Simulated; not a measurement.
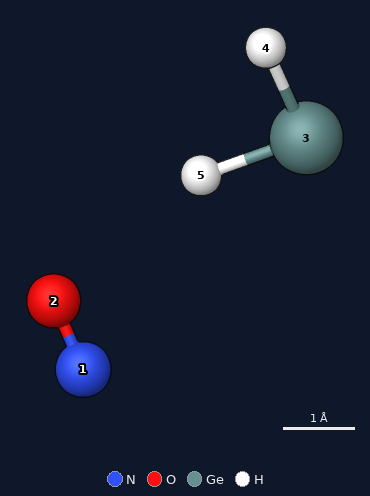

*The input geometry (ball-and-stick view, seen at a tilt; atoms are numbered from 1 in the order of the input). Sticks mark near contacts.*

Bond lengths as drawn: Ge–H 1.59 Å and N–O 1.06 Å.

# Run report: GeNH2O (charge +1), single-point calculation

- system: GeNH2O, charge +1
- method: revPBE0/def2-TZVP, RKS, dispersion D4

**Input**
```yaml
crystal:
  periodic: [false, false, false]
  atoms:
    - symbol: "N"
      position_ang: [0.000000, 0.000000, -0.531610]
    - symbol: O
      position_ang: [0.000000, 0.000000, 0.531610]
    - symbol: Ge
      position_ang: [-5.876520, -0.145540, 0.644250]
    - symbol: H
      position_ang: [-5.467390, 0.256940, 2.131910]
    - symbol: H
      position_ang: [-4.916420, -1.417050, 0.705110]
basis:
  gaussian: {orbitals: def2-TZVP}
total_charge: 1
magnetization: {spin_polarized: false, initial_magnetization: 0}
hamiltonian: {xc: {name: revPBE0}, dispersion: d4}
```

Run as:
```bash
dft run molecule.yaml --threads 1 --pin off --max-ram 2610MiB --events-out events.jsonl --progress --plain --runs-dir runs
```

**Output**
```
Functional definition: revPBE0
  name "revPBE0"
  parameter a = 0.25
  parameter kappa = 1.245
  parameter beta = 0.06672455060314922
  exchange = (1 - a)*pbe_x(kappa = kappa, mu = beta*pi^2/3) + a*exact_x
  correlation = pbe_c(beta = beta)
795 factors; their error is unknown
mean field evaluation 1: about -59929.7907 eV, gradient 1.5e2 eV
mean field evaluation 2: about -58709.9539 eV, gradient 2.6e2 eV
mean field evaluation 4: about -60038.0176 eV, gradient 8.9e1 eV
mean field evaluation 8: about -60069.5940 eV, gradient 8.1e0 eV
mean field evaluation 16: about -60070.4249 eV, gradient 1.6e-1 eV
mean field evaluation 32: about -60055.3875 eV, gradient 5.1e1 eV
mean field -60070.71705855 eV, -2207.5581345071 hartree, gradient 7.5e-6 eV, S^2 0.000000; 2 other end points of the search recorded, 0 dependent functions left out
reference -60070.71709102 eV, -2207.5581357005 hartree; 24, 24 occupied and 98, 98 virtual orbitals, 795 factors
Total energy: -60070.77818254 eV, -2207.5603807725 hartree
```

**Key numbers**

```csv
quantity,value
outcome,converged
total energy,−2207.560381 hartree
SCF energy,−2207.558136 hartree
dispersion energy,−0.002245 hartree
basis functions,122
SCF solution under orbital rotations,stable
hardware,"1 thread of Intel Xeon @ 2.70GHz, 189 GiB of memory available, shared host"
wall time,7.8 s
peak memory,0.23 GiB
```
